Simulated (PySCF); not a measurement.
## Electronic structure of C$_{6}$H$_{9}$FSi in real space

The calculation's input:

```
{"job": {"kind": "nmr", "xc": "PBE0", "basis": "pcSseg-1"}, "charge": 0, "multiplicity": 1}
C      3.400459    -0.227346    -0.166058
C      1.996224     0.117330    -0.238777
C      0.836681     0.415846    -0.304255
C     -0.569011     0.743410    -0.356122
C     -1.405957    -0.347250    -1.087076
Si    -2.349752    -0.752020     0.514499
F     -3.930103    -0.400878     0.465982
C     -1.236785     0.694961     1.049789
H      3.918052     0.116025    -1.061865
H      3.516548    -1.308227    -0.084342
H      3.855473     0.243055     0.705866
H     -0.685903     1.723328    -0.825830
H     -2.002296     0.063893    -1.899830
H     -0.784224    -1.135233    -1.506328
H     -2.299738    -2.054879     1.148105
H     -1.747711     1.623294     1.298424
H     -0.518955     0.496720     1.842780
```

Launched as:

```sh
OMP_NUM_THREADS=1 python probes_run.py task.json out
```

Geometry: GFN2-xTB.

Method: PBE0/pcSseg-1, SCF density, gas phase, non-relativistic in PySCF.

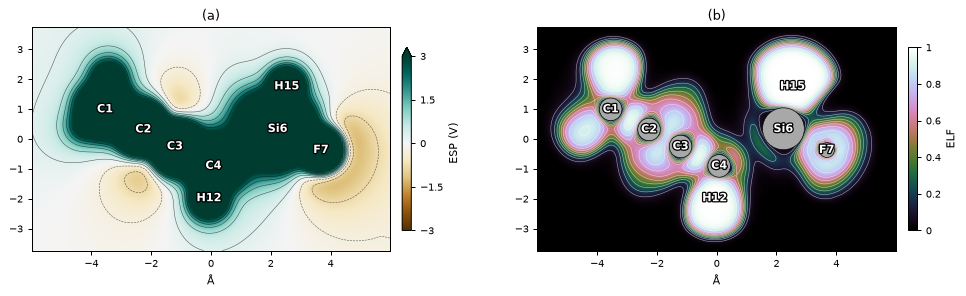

Figure 1. (a) electrostatic potential; (b) electron localisation function on the plane of atoms F7, Si6 and H15. Grey discs cover the atomic cores in the ELF map.

Question: Describe what can be read from this map.

Answer: The section cuts through C, Si, F and H sites. C–C (1.20 Å): the ELF peaks at about 0.85 between the atoms: a short, multiple covalent bond. Si–F (1.62 Å): the ELF peaks at about 0.85 in the valence shell of F, 0.6 Å from its nucleus, and is about 0.50 at the midpoint. C–H (1.09 Å): the ELF climbs to about 1 towards the hydrogen, as it does in any bond to H (an ordinary covalent bond to hydrogen). Si–H (1.45 Å): the ELF climbs to about 1 towards the hydrogen. The ELF also peaks beside F7, away from the bonds: lone-pair regions. In this plane, outside the dense part of the molecule, the potential is most negative (−1.2 V) near F7.

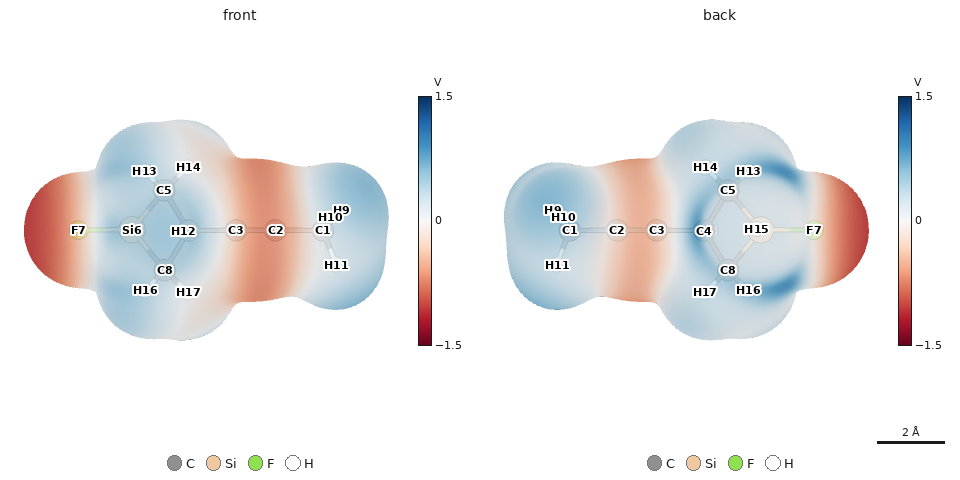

Figure 2. The molecular electrostatic potential painted on the density surface at 0.001 e/bohr³, seen from the front and from behind; red is negative and blue positive.

Question: Where is the surface potential most negative and most positive?

Answer: The most negative region (about −1.0 V) lies over F7, the most positive (about +0.9 V) over Si6.

Run time: the PBE0/pcSseg-1 NMR shielding run behind this (17 atoms in its input) took 67 s (wall time) on one thread of Arm Neoverse N1, with a peak memory of 0.83 GiB. The host was shared with other jobs, which can slow a run.
